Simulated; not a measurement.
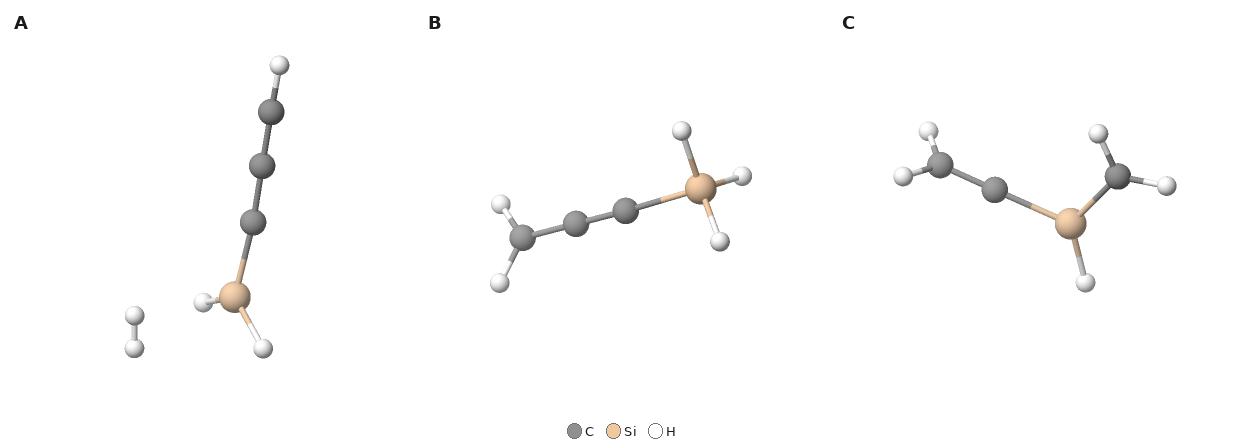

3 stationary structures of one formula. State: charge +1, singlet. Geometries: PBE0-D4/def2-TZVP. Electronic energies: B3LYP-D4/def2-TZVPP, without zero-point energy. No frequency run is at hand to confirm each as a minimum. Each is one conformer, not always the lowest.

Which is lowest in energy, and by how much?

Answer. B is lowest; C lies 0.190 eV above it, A lies 2.538 eV above it.

Run times: 3 timed runs behind this (B3LYP-D4/def2-TZVPP) took 2.4 to 4.4 s of wall time each, on 2 threads of Arm Neoverse V2 or Intel Xeon Platinum 8259CL. Shared hosts; development build.
